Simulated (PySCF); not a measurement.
SnH$_{3}$Br: frequency calculation

The run: frequency calculation of SnH$_{3}$Br. Method and program: RKS PBE0-D4/def2-TZVP, density fitting (PySCF 2.14.0).

The geometry comes from this level: PBE0-D4/def2-TZVP.

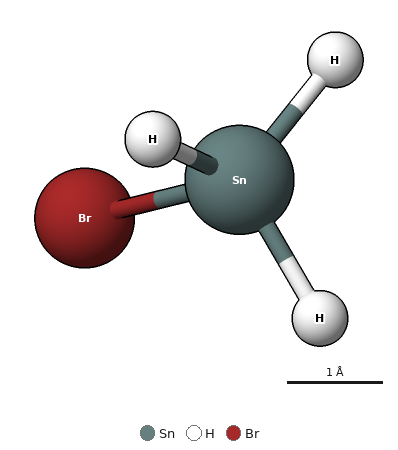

**Figure 1.** The structure (ball-and-stick view, seen at a tilt). Sticks mark near contacts. Bond lengths as drawn: Br–Sn 2.48 Å and H–Sn 1.70 Å.

## The input
```python
import json, numpy as np
from pyscf import gto, scf, dft, mp, cc
EV, BOHR = 27.211386245988, 0.529177210903
mol = gto.M(atom="""
Sn 0.166949 1.084108 -0.827456
H -0.878314 0.139393 -1.779106
H -0.567168 1.611382 0.612594
H 0.862736 2.363366 -1.705184
Br 2.038281 -0.402774 -0.156033
""", basis="def2-tzvp", ecp={"Sn": "def2-svp"}, charge=0, spin=0, max_memory=8670, verbose=0)
def mean_field(mol, dm=None):
    mf = dft.RKS(mol, xc="pbe0").density_fit()
    mf.conv_tol = 1e-9; mf.grids.level = 4
    mf.kernel(dm0=dm)
    if not mf.converged: mf = mf.newton().run(mf.mo_coeff, mf.mo_occ)
    assert mf.converged
    return mf
def d4(mol):
    from pyscf.dispersion.dftd4 import DFTD4Dispersion
    real = gto.M(atom=[(mol.atom_pure_symbol(i), mol.atom_coord(i)) for i in range(5)], unit='B', charge=mol.charge, spin=None, basis='def2-svp', verbose=0)
    r = DFTD4Dispersion(real, xc="pbe0", atm=True).get_dispersion(grad=True); return r["energy"], r["gradient"]
def energy_and_gradient(mol, dm=None):
    mf = mean_field(mol, dm); e, g = d4(mol)
    return mf, (mf.e_tot + e) * EV, (mf.nuc_grad_method().kernel()[:5] + g) * EV / BOHR
out = {}
from pyscf.hessian import thermo
mf = mean_field(mol); n = mol.natm; h = mf.Hessian().kernel(); x0 = mol.atom_coords()
for i in range(n):
    for a in range(3):
        g = []
        for s in (1, -1):
            x = x0.copy(); x[i, a] += s * 0.005; g.append(d4(mol.set_geom_(x, unit='B', inplace=False))[1])
        h[i, :, a, :] += (g[0] - g[1]) / 0.01
for i in range(n): h[i, i] -= h[i].sum(0)  # translational sum rule: the analytic Hessian lacks the grid's response
w = thermo.harmonic_analysis(mol, h, imaginary_freq=False)['freq_wavenumber']; r = w[w > 0] * 1.239842e-4; T = [298.15, 498.15, 698.15, 898.15]
print("Vibrations: " + " ".join(f"{a:.2f}" for a in w) + f" cm⁻¹, zero-point energy {r.sum() / 2:.6f} eV")
A = [r.sum() / 2 + 8.617333e-5 * t * np.log(1 - np.exp(-r / 8.617333e-5 / t)).sum() for t in T]
out.update(energy=(mf.e_tot + d4(mol)[0]) * EV, converged=True, hessian=(h.transpose(0, 2, 1, 3).reshape(3 * n, -1) * EV / BOHR**2).round(5).tolist(), temperatures=T, free_energy=A)
out['s2'] = mf.spin_square()[0]; out['nelec'] = mol.nelec
print(f"Total energy {out['energy']:.6f} eV, <S^2> {out['s2']:.4f}")
json.dump(out, open("out.json", "w"), default=float)
```

Run on 4 threads of Intel Xeon @ 2.50GHz, 180 GiB of memory available, shared host.

Run as:
```bash
OMP_NUM_THREADS=4 python run.py
```

## The program's output
```
Vibrations: 258.63 472.00 472.12 692.52 705.74 705.86 1967.23 1975.81 1976.08 cm⁻¹, zero-point energy 0.571938 eV
Total energy -75919.460409 eV, <S^2> 0.0000
```

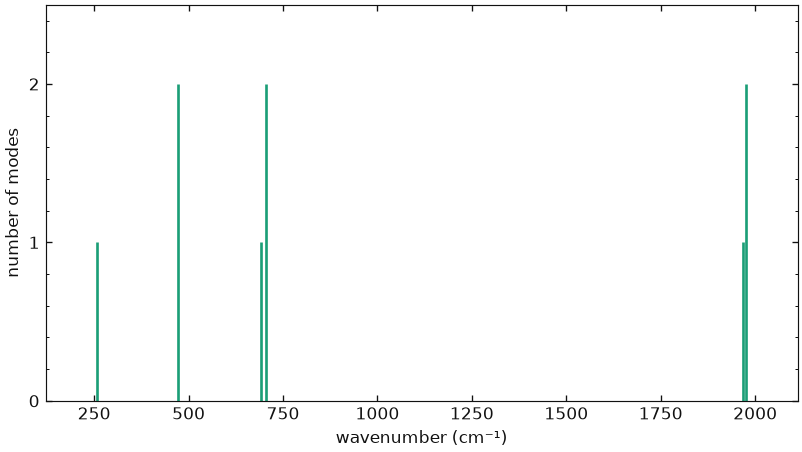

**Figure 2.** Harmonic vibrational wavenumbers from the force constants; neighbouring modes closer than 8 cm⁻¹ are counted in one stick. 9 modes from 259 to 1976 cm⁻¹, none imaginary.

## Key numbers

- outcome: converged
- total energy: −75919.4604 eV
- wall time: 2.1 min (CPU time 6 min)
- peak memory: 1.6 GiB
